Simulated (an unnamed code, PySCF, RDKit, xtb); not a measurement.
**CH7N2OSc: ranking a sample of isomers**

A sample of isomers of CH7N2OSc is drawn. Aim: find which of them has the lowest free energy at 298.15 K, then its properties. The sample is small against all isomers, and the most stable one of this formula need not be in it. One structure proposed beforehand is put among the starts (marked given), to see whether the search confirms or beats it.

Plan: many cheap relaxations first (GFN2-xTB), then density-functional screening, relaxation at PBE0-D4/def2-SVP, vibrations (at GFN2-xTB) and a final energy. The numbers are computed, not measured.

1 further run of the same task is left out (set aside as unsound or not needed).

## Step 1: Possible bonding patterns

Isomers were drawn by moving bonds and hydrogen atoms under normal valences; this is a sample, not all of them. O–O, O–halogen and N–halogen bonds and N–N–N chains are not drawn. That gives 1 candidate.

| label | SMILES | spin |
| --- | --- | --- |
| c953 | C[O][Sc]([NH2])[NH2] | singlet |

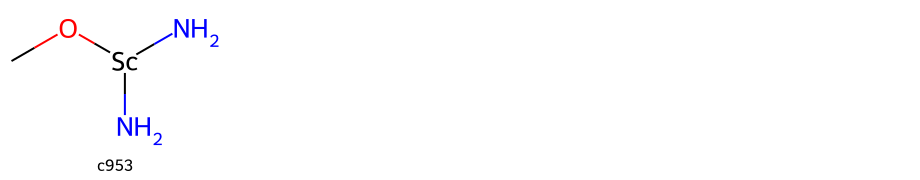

Structural formulas of the candidates.

Candidates are built by distance geometry, with a force field where one applies, in up to four conformers (letters a to d). 6 more come from a given structure, shaken or with two atoms exchanged.

## Step 2: Search with GFN2-xTB

All 10 starts are relaxed the same way. One of them, c922 (given structure shaken), in full:

The input, start.xyz:

```xyz
12
c922
C     -2.809916     0.854752     1.046037
N      2.473331     1.692057     0.202764
N      0.978484    -1.769196    -1.328634
O     -1.623820    -0.070531     0.044503
Sc     0.618872    -0.183455     0.005990
H     -3.157503     0.138197    -0.376075
H     -2.817655     1.159501     1.440977
H     -2.750419    -1.079264     1.256491
H      3.396256     1.440740     0.441662
H      1.694043     2.168263     0.691575
H      1.946293    -2.342115    -1.567609
H     -0.246087    -2.938199    -0.381029
```

The run is started by

```sh
xtb start.xyz --gfn 2 --opt
```

What it wrote, cut to the lines that bear on the results:

```text
* xtb version 6.7.1
[...]
          :  # basis functions                  33          :
[...]
          :  # electrons                        30          :
[...]
          :  Hamiltonian                  GFN2-xTB          :
[...]
          :  net charge                          0          :
          :  unpaired electrons                  0          :
[...]
   *** convergence criteria satisfied after 70 iterations ***
[...]
   *** GEOMETRY OPTIMIZATION CONVERGED AFTER 36 ITERATIONS ***
[...]
   *** convergence criteria satisfied after 3 iterations ***
[...]
         ::                     SUMMARY                     ::
         :::::::::::::::::::::::::::::::::::::::::::::::::::::
         :: total energy             -16.626227256363 Eh    ::
         :: gradient norm              0.000806621735 Eh/a0 ::
         :: HOMO-LUMO gap              1.524812664331 eV    ::
         ::.................................................::
         :: SCC energy               -16.775912128399 Eh    ::
         :: -> isotropic ES            0.117998667231 Eh    ::
         :: -> anisotropic ES          0.009053615771 Eh    ::
         :: -> anisotropic XC         -0.003731420755 Eh    ::
         :: -> dispersion             -0.005343140687 Eh    ::
         :: repulsion energy           0.149684872035 Eh    ::
         :: add. restraining           0.000000000000 Eh    ::
         :: total charge              -0.000000000000 e     ::
         :::::::::::::::::::::::::::::::::::::::::::::::::::::
[...]
        15        2.0000           -0.3347431              -9.1088 (HOMO)
        16                         -0.2787073              -7.5840 (LUMO)
[...]
     #   Z          covCN         q      C6AA      α(0)
     1   6          3.656     0.079    19.547     6.347
     2   7          2.471    -0.505    33.563     8.603
     3   7          2.471    -0.506    33.567     8.604
     4   8          1.557    -0.519    23.382     6.524
     5  21          2.257     0.787   190.842    30.966
     6   1          0.923     0.020     2.729     2.584
     7   1          0.923     0.022     2.710     2.574
     8   1          0.923     0.021     2.719     2.579
     9   1          0.862     0.148     1.417     1.865
    10   1          0.864     0.153     1.377     1.838
    11   1          0.862     0.147     1.418     1.865
    12   1          0.864     0.153     1.377     1.838
[...]
     #   Z sym  total        # sym  WBO       # sym  WBO       # sym  WBO
 ---------------------------------------------------------------------------
     1   6      3.969 --     4      1.019     6      0.968     8      0.967
                             7      0.966
     2   7      3.018 --     5      1.015     9      0.935    10      0.927
     3   7      3.018 --     5      1.015    11      0.935    12      0.927
     4   8      2.070 --     1      1.019     5      0.897
     5  21      3.173 --     2      1.015     3      1.015     4      0.897
     6   1      0.999 --     1      0.968
     7   1      0.999 --     1      0.966
     8   1      0.999 --     1      0.967
     9   1      0.978 --     2      0.935
    10   1      0.976 --     2      0.927
    11   1      0.978 --     3      0.935
    12   1      0.976 --     3      0.927
[...]
molecular dipole:
                 x           y           z       tot (Debye)
 q only:        0.425      -0.080      -0.106
   full:        0.207      -0.043      -0.050       0.552
molecular quadrupole (traceless):
[...]
          | TOTAL ENERGY              -16.626227256363 Eh   |
          | GRADIENT NORM               0.000806621735 Eh/α |
          | HOMO-LUMO GAP               1.524812664331 eV   |
           -------------------------------------------------
[...]
```

## Step 3: Distinct minima at GFN2-xTB

10 of the 10 relaxations converged; 5 ended on a minimum already found. 5 distinct structures remain:

| label | start | SMILES after | spin | energy (kcal/mol) | note |
| --- | --- | --- | --- | --- | --- |
| c429 | altered | [CH3][O][ScH2][N][NH2] ‡ | singlet | 0.0 |  |
| c953b | drawn | C[O][Sc]([NH2])[NH2] | singlet | 23.9 |  |
| c187 | altered | [CH2][O][ScH]([NH2])[NH2] ‡ | singlet | 24.0 |  |
| c106 | altered | [H][H].[NH2][Sc]1([NH2])[CH][O]1 ‡ | singlet | 79.3 | loosely bound |
| c173 | altered | C[O][Sc]([NH2])[NH2] | triplet | 87.5 |  |

‡ marks the bonded skeleton alone, with all bonds drawn single: no Lewis structure was assigned that passes a check against the bond lengths.

GFN2-xTB has no spin polarisation, so it can't rank spin states and is rough for open shells.

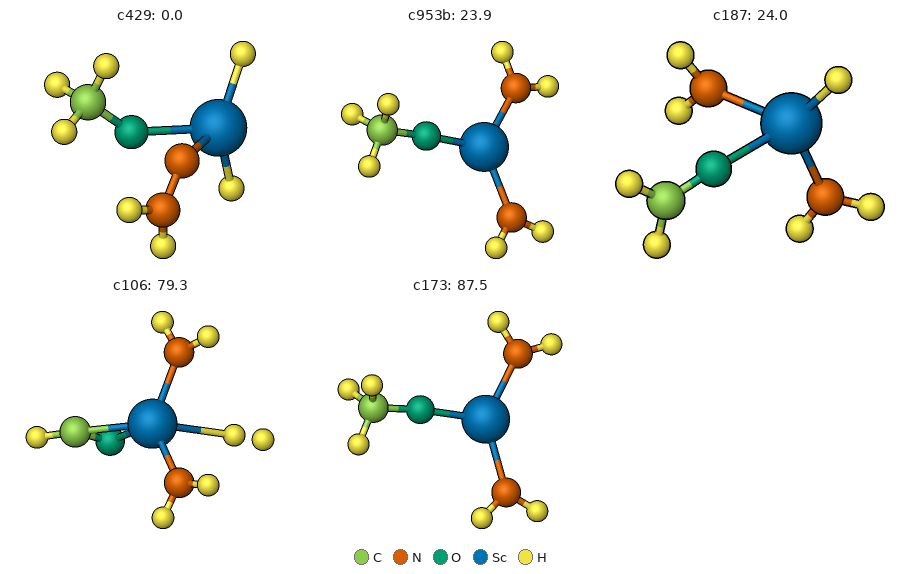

The 5 lowest minima that did not fall apart, with their GFN2-xTB energies in kcal/mol.

## Step 4: Second filter: single points

A choice of the minima (the low ones first, few conformers of a pattern, up to a cap) and the lowest that fell apart get a single point at r2SCAN-D4/def2-SVP on the tight-binding geometry, and one at HF/STO-3G for comparison. The lowest singlets are also tried as triplets at the same geometry (label ending in t). The first, c953b:

The input, input.yaml:

```yaml
crystal:
  periodic: [false, false, false]
  atoms:
    - {symbol: C, position_ang: [-0.537049, -0.652788, 1.607415]}
    - {symbol: "N", position_ang: [2.027730, -1.382640, -2.015310]}
    - {symbol: "N", position_ang: [0.017133, 1.531527, -2.356475]}
    - {symbol: O, position_ang: [-0.036055, -0.371111, 0.338486]}
    - {symbol: Sc, position_ang: [0.662585, -0.073823, -1.324322]}
    - {symbol: H, position_ang: [-0.114357, -1.594158, 1.992396]}
    - {symbol: H, position_ang: [-1.632446, -0.752948, 1.578617]}
    - {symbol: H, position_ang: [-0.283998, 0.153097, 2.313027]}
    - {symbol: H, position_ang: [2.368040, -2.204274, -1.512283]}
    - {symbol: H, position_ang: [2.528177, -1.405324, -2.903653]}
    - {symbol: H, position_ang: [0.286790, 1.870186, -3.279873]}
    - {symbol: H, position_ang: [-0.683365, 2.201640, -2.034534]}
basis:
  gaussian: {orbitals: def2-SVP}
total_charge: 0
scf: {lower_state_search: off}
hamiltonian: {xc: {name: r2SCAN}, dispersion: d4}
output: {orbitals: {seedname: orbitals}}
```

The run is started by

```sh
dft run input.yaml --threads 2 --pin off --max-ram 5220MiB --events-out events.jsonl --progress --plain --runs-dir runs
```

What it wrote, cut to the lines that bear on the results:

```text
Warning: RAYON_NUM_THREADS=2 ignored (pool sized by the plan → 2); use --threads N
Functional definition: r2SCAN
  name "r2SCAN"
[...]
1433 factors; their error is unknown
[...]
mean field -26869.91324590 eV, -987.4510987056 hartree, gradient 8.9e-6 eV, S^2 0.000000; 0 other end points of the search recorded, 0 dependent functions left out
reference -26869.91326922 eV, -987.4510995624 hartree; 28, 28 occupied and 94, 94 virtual orbitals, 1433 factors
Total energy: -26869.96473880 eV, -987.4529910348 hartree
Checks for a lower state left out: stability, starts, cluster_reference, orbital_swaps, neighbouring_geometries, increment
```

It took 2.4 s on 2 threads of Arm Neoverse V2, shared host; peak memory 0.16 GiB.

Relative energies in kcal/mol, each column from its lowest structure that stays in one piece:

| label | SMILES | spin | GFN2-xTB | HF/STO-3G | r2SCAN-D4/def2-SVP |
| --- | --- | --- | --- | --- | --- |
| c953b | C[O][Sc]([NH2])[NH2] | singlet | 23.9 | 0.0 | 0.0 |
| c106 | [H][H].[NH2][Sc]1([NH2])[CH][O]1 ‡ | singlet | 79.3 | 95.1 | 65.2 |
| c187 | [CH2][O][ScH]([NH2])[NH2] ‡ | singlet | 24.0 | 91.8 | 65.3 |
| c953bt | C[O][Sc]([NH2])[NH2] | triplet | – | – | 78.3 |
| c106t | [H][H].[NH2][Sc]1([NH2])[CH][O]1 ‡ | triplet | – | – | 111.3 |
| c187t | [CH2][O][ScH]([NH2])[NH2] ‡ | triplet | – | – | 114.8 |
| c429 | [CH3][O][ScH2][N][NH2] ‡ | singlet | 0.0 | 147.0 | 130.0 |

‡ marks the bonded skeleton alone, with all bonds drawn single: no Lewis structure was assigned that passes a check against the bond lengths.

## Step 5: Relaxing the best candidates

3 candidates are relaxed at PBE0-D4/def2-SVP (chosen among the lowest in one piece). The first, c953b:

Changes to input.yaml since step 4:

```diff
@@ -1 +1,4 @@
+basis:
+  gaussian:
+    orbitals: def2-SVP
 crystal:
@@ -15,7 +18,8 @@
     - {symbol: H, position_ang: [-0.683365, 2.201640, -2.034534]}
-basis:
-  gaussian: {orbitals: def2-SVP}
-total_charge: 0
-scf: {lower_state_search: off}
-hamiltonian: {xc: {name: r2SCAN}, dispersion: d4}
-output: {orbitals: {seedname: orbitals}}
+hamiltonian:
+  xc: pbe0
+  dispersion: d4
+scf:
+  lower_state_search: off
+relax:
+  f_tol: 0.006
```

The run is started by

```sh
dft run input.yaml --threads 2 --pin off --max-ram 5220MiB --events-out events.jsonl --progress --plain --runs-dir runs
```

What it wrote, cut to the lines that bear on the results:

```text
Warning: RAYON_NUM_THREADS=2 ignored (pool sized by the plan → 2); use --threads N
[...]
Functional definition: PBE0
  name "PBE0"
[...]
1400 factors; integrals over basis functions are off by at most 3.5e-4 eV
[...]
mean field -26861.90335242 eV, -987.1567405494 hartree, gradient 5.7e-6 eV, S^2 0.000000; 0 other end points of the search recorded, 0 dependent functions left out
[...]
reference -26861.90340596 eV, -987.1567425169 hartree; 28, 28 occupied and 94, 94 virtual orbitals, 1400 factors
relax step   1: F+E_penalty+E_count = -26862.06756847 eV  Δ(F+E_penalty+E_count) = +0.000e0 eV  max|allowed force component| = 1.060e0 eV/Å  Δτ_max = 0.0000 Å  (15 SCF iters, accepted)
[...]
relax step   7: F+E_penalty+E_count = -26862.12349222 eV  Δ(F+E_penalty+E_count) = -1.904e-5 eV  max|allowed force component| = 2.968e-3 eV/Å  Δτ_max = 0.0066 Å  (14 SCF iters, accepted)
[...]
Atom 3 at    -0.054212    -0.407649     0.402284 Å, force     0.000905    -0.002252     0.000678 eV/Å
Atom 4 at     0.654398    -0.096319    -1.296739 Å, force     0.001120     0.001708    -0.000156 eV/Å
Atom 5 at    -0.166187    -1.592998     2.089522 Å, force    -0.000221     0.000358    -0.000193 eV/Å
Atom 6 at    -1.667695    -0.747149     1.641453 Å, force     0.000169     0.000157    -0.000313 eV/Å
Atom 7 at    -0.320190     0.158881     2.367326 Å, force    -0.000026     0.000122    -0.000411 eV/Å
Atom 8 at     2.402443    -2.153768    -1.642801 Å, force     0.000035     0.000650     0.000074 eV/Å
Atom 9 at     2.445383    -1.221963    -2.984347 Å, force     0.000108    -0.000053     0.000494 eV/Å
Atom 10 at     0.405115     1.709879    -3.294502 Å, force    -0.000498     0.000300     0.000690 eV/Å
Atom 11 at    -0.610300     2.176395    -2.102199 Å, force    -0.000033     0.000075     0.000516 eV/Å
Dipole moment:     0.025918     0.007785    -0.059619 e Å
Checks for a lower state left out: stability, starts, cluster_reference, orbital_swaps, neighbouring_geometries, increment
```

It took 22 s on 2 threads of Arm Neoverse V2, shared host; peak memory 0.27 GiB.

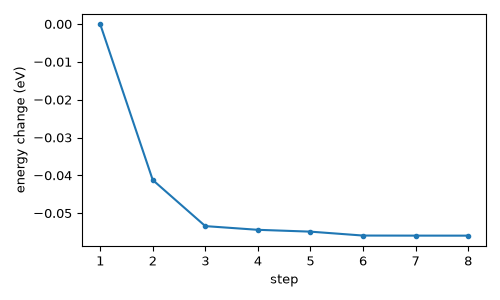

Energy along the run, all evaluated steps.

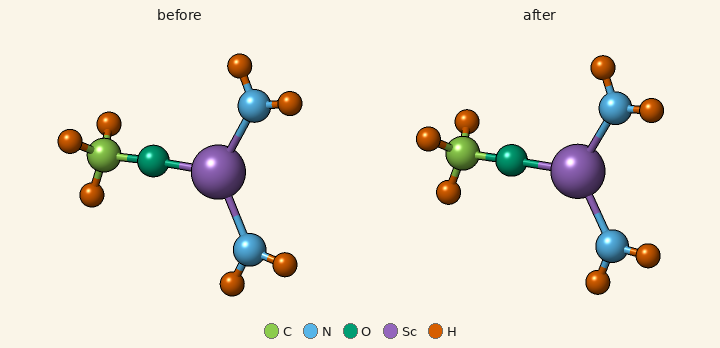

Before and after, at one scale.

After the run. Bond lengths: C1–O4 1.376 Å, N2–Sc5 1.980 Å, N3–Sc5 1.980 Å, O4–Sc5 1.867 Å, C1–H6 1.108 Å, C1–H7 1.108 Å, C1–H8 1.108 Å, N2–H9 1.018 Å, N2–H10 1.019 Å, N3–H11 1.019 Å, N3–H12 1.018 Å. Some angles: C1–O4–Sc5 179.1°, N2–Sc5–N3 118.6°, N2–Sc5–O4 120.8°, N3–Sc5–O4 120.7°, O4–C1–H6 112.1°, O4–C1–H7 111.9°, O4–C1–H8 111.8°, Sc5–N2–H9 127.5°, Sc5–N2–H10 125.9°, Sc5–N3–H11 125.8°.

## Step 6: Ranking at PBE0-D4/def2-SVP

| label | spin | r2SCAN-D4/def2-SVP (kcal/mol) | PBE0-D4/def2-SVP, relaxed (kcal/mol) | time | note |
| --- | --- | --- | --- | --- | --- |
| c953b | singlet | 0.0 | 0.0 | 22 s |  |
| c187 | singlet | 65.3 | 51.9 | 80 s |  |
| c106 | singlet | 65.2 | 55.8 | 69 s | rearranged to [H][H][Sc]1([NH2])([NH2])[CH][O]1 ‡ |

‡ marks the bonded skeleton alone, with all bonds drawn single: no Lewis structure was assigned that passes a check against the bond lengths.

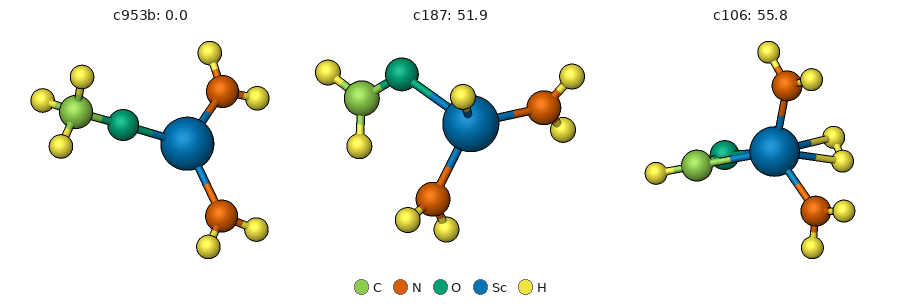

The relaxed structures, with energies at PBE0-D4/def2-SVP in kcal/mol.

## Step 7: Harmonic analysis of the finalists

The lowest few in one piece go on as finalists. In this search the thermal terms come from GFN2-xTB at its own nearest minimum. The first, c953b:

The input, start.xyz:

```xyz
12
c953b
C     -0.563979    -0.654345     1.655847
N      2.007919    -1.317566    -2.068982
N      0.070489     1.465986    -2.363370
O     -0.054212    -0.407649     0.402284
Sc     0.654398    -0.096319    -1.296739
H     -0.166187    -1.592998     2.089522
H     -1.667695    -0.747149     1.641453
H     -0.320190     0.158881     2.367326
H      2.402443    -2.153768    -1.642801
H      2.445383    -1.221963    -2.984347
H      0.405115     1.709879    -3.294502
H     -0.610300     2.176395    -2.102199
```

The run is started by

```sh
xtb start.xyz --gfn 2 --ohess tight
```

What it wrote, cut to the lines that bear on the results:

```text
* xtb version 6.7.1
[...]
          :  # basis functions                  33          :
[...]
          :  # electrons                        30          :
[...]
          :  Hamiltonian                  GFN2-xTB          :
[...]
          :  net charge                          0          :
          :  unpaired electrons                  0          :
[...]
   *** convergence criteria satisfied after 36 iterations ***
[...]
   *** GEOMETRY OPTIMIZATION CONVERGED AFTER 13 ITERATIONS ***
[...]
   *** convergence criteria satisfied after 3 iterations ***
[...]
         ::                     SUMMARY                     ::
         :::::::::::::::::::::::::::::::::::::::::::::::::::::
         :: total energy             -16.626237413137 Eh    ::
         :: gradient norm              0.000074851538 Eh/a0 ::
         :: HOMO-LUMO gap              1.524601045840 eV    ::
         ::.................................................::
         :: SCC energy               -16.775927195455 Eh    ::
         :: -> isotropic ES            0.118006255707 Eh    ::
         :: -> anisotropic ES          0.009045647408 Eh    ::
         :: -> anisotropic XC         -0.003750096966 Eh    ::
         :: -> dispersion             -0.005343878746 Eh    ::
         :: repulsion energy           0.149689782317 Eh    ::
         :: add. restraining           0.000000000000 Eh    ::
         :: total charge              -0.000000000000 e     ::
         :::::::::::::::::::::::::::::::::::::::::::::::::::::
[...]
        15        2.0000           -0.3347157              -9.1081 (HOMO)
        16                         -0.2786872              -7.5835 (LUMO)
[...]
molecular dipole:
                 x           y           z       tot (Debye)
 q only:        0.174       0.065      -0.404
   full:        0.087       0.028      -0.198       0.554
molecular quadrupole (traceless):
[...]
          | TOTAL ENERGY              -16.626237413142 Eh   |
          | TOTAL ENTHALPY            -16.531083415717 Eh   |
          | TOTAL FREE ENERGY         -16.578287000178 Eh   |
          | GRADIENT NORM               0.000074842957 Eh/α |
[...]
```

## Step 8: Thermal terms of the finalists

As xtb prints them, at 298.15 K, with its own treatment of low modes:

| label | SMILES | spin | lowest mode (cm⁻¹) | zero-point (kcal/mol) | G − E (kcal/mol) |
| --- | --- | --- | --- | --- | --- |
| c953b | C[O][Sc]([NH2])[NH2] | singlet | 11 | 52.5 | 30.1 |
| c187 | [CH2][O][ScH]([NH2])[NH2] ‡ | singlet | 58 | 47.7 | 25.9 |
| c106 | [H][H][Sc]1([NH2])([NH2])[CH][O]1 ‡ | singlet | 81 | 44.0 | 21.6 |

‡ marks the bonded skeleton alone, with all bonds drawn single: no Lewis structure was assigned that passes a check against the bond lengths.

## Step 9: The final energy

Each finalist gets a single point at CCSD(T)/def2-SVP + MP2/def2-TZVPP - MP2/def2-SVP.

c953b, CCSD(T)/def2-SVP:

The input, input.yaml:

```yaml
crystal:
  periodic: [false, false, false]
  atoms:
    - {symbol: C, position_ang: [-0.563979, -0.654345, 1.655847]}
    - {symbol: N, position_ang: [2.007919, -1.317566, -2.068982]}
    - {symbol: N, position_ang: [0.070489, 1.465986, -2.363370]}
    - {symbol: O, position_ang: [-0.054212, -0.407649, 0.402284]}
    - {symbol: Sc, position_ang: [0.654398, -0.096319, -1.296739]}
    - {symbol: H, position_ang: [-0.166187, -1.592998, 2.089522]}
    - {symbol: H, position_ang: [-1.667695, -0.747149, 1.641453]}
    - {symbol: H, position_ang: [-0.320190, 0.158881, 2.367326]}
    - {symbol: H, position_ang: [2.402443, -2.153768, -1.642801]}
    - {symbol: H, position_ang: [2.445383, -1.221963, -2.984347]}
    - {symbol: H, position_ang: [0.405115, 1.709879, -3.294502]}
    - {symbol: H, position_ang: [-0.610300, 2.176395, -2.102199]}
basis:
  gaussian: {orbitals: def2-SVP}
correlation: {method: ccsd_t, frozen_orbitals: {O: 1, Sc: 5, "N": 1, C: 1, H: 0}}
```

The run is started by

```sh
dft run input.yaml --threads 2 --pin off --max-ram 5220MiB --events-out events.jsonl --progress --plain --runs-dir runs
```

What it wrote, cut to the lines that bear on the results:

```text
Warning: RAYON_NUM_THREADS=2 ignored (pool sized by the plan → 2); use --threads N
Functional definition: HF
  name "HF"
[...]
1274 factors; integrals over basis functions are off by at most 1.5e-3 eV
[...]
mean field -26812.13521443 eV, -985.3277952124 hartree, gradient 1.7e-6 eV, S^2 0.000000; 0 other end points of the search recorded, 0 dependent functions left out
9 core orbitals not correlated: weight in the atoms' cores, before any rotation towards them, 1.000 or more for the frozen orbitals, at most 0.000 for the correlated occupied ones
reference -26812.13521443 eV, -985.3277952124 hartree; 19, 19 occupied and 94, 94 virtual orbitals, 1274 factors
second order -24.35873125 eV of doubles, -0.00000000 eV of singles
cycle   1  -24.96591802 eV  change   -6.1e-1 eV  update   1.3e-1
[...]
cycle   9  -25.72953766 eV  change   -3.9e-5 eV  update   4.2e-5
perturbative correction -0.70044384 eV, -0.0257408365 hartree
Total energy: -26838.56519593 eV, -986.2990791177 hartree
```

Run time: 22 s. Hardware: 2 threads of Arm Neoverse V2, shared host; peak memory 0.79 GiB.

## Step 10: c953b at MP2/def2-TZVPP

Changes to input.yaml since step 9:

```diff
@@ -4,3 +4,3 @@
     - {symbol: C, position_ang: [-0.563979, -0.654345, 1.655847]}
-    - {symbol: N, position_ang: [2.007919, -1.317566, -2.068982]}
+    - {symbol: "N", position_ang: [2.007919, -1.317566, -2.068982]}
     - {symbol: N, position_ang: [0.070489, 1.465986, -2.363370]}
@@ -16,3 +16,6 @@
 basis:
-  gaussian: {orbitals: def2-SVP}
-correlation: {method: ccsd_t, frozen_orbitals: {O: 1, Sc: 5, "N": 1, C: 1, H: 0}}
+  gaussian:
+    orbitals: def2-TZVPP
+correlation:
+  method: mp2
+  frozen_orbitals: {O: 1, Sc: 5, "N": 1, C: 1, H: 0}
```

The run is started by

```sh
dft run input.yaml --threads 2 --pin off --max-ram 5220MiB --events-out events.jsonl --progress --plain --runs-dir runs
```

What it wrote:

```text
Warning: RAYON_NUM_THREADS=2 ignored (pool sized by the plan → 2); use --threads N
[... 2 set-up lines as earlier in the session ...]
  exchange = exact_x
  correlation = 0
1741 factors; integrals over basis functions are off by at most 1.3e-3 eV
mean field evaluation 1: about -26813.1260 eV, gradient 6.8e1 eV
mean field evaluation 2: about -26813.2762 eV, gradient 6.8e1 eV
mean field evaluation 4: about -26822.2066 eV, gradient 4.2e0 eV
mean field evaluation 8: about -26822.3005 eV, gradient 6.7e-1 eV
mean field -26822.30198740 eV, -985.7014172276 hartree, gradient 2.5e-6 eV, S^2 0.000000; 0 other end points of the search recorded, 0 dependent functions left out
9 core orbitals not correlated: weight in the atoms' cores, before any rotation towards them, 1.000 or more for the frozen orbitals, at most 0.000 for the correlated occupied ones
reference -26822.30198740 eV, -985.7014172276 hartree; 19, 19 occupied and 258, 258 virtual orbitals, 1741 factors
second order -31.39063995 eV of doubles, -0.00000000 eV of singles
Total energy: -26853.69262735 eV, -986.8550019684 hartree
```

It took 8.4 s on 2 threads of Arm Neoverse V2, shared host; peak memory 0.76 GiB.

[end of part 1 of 2]
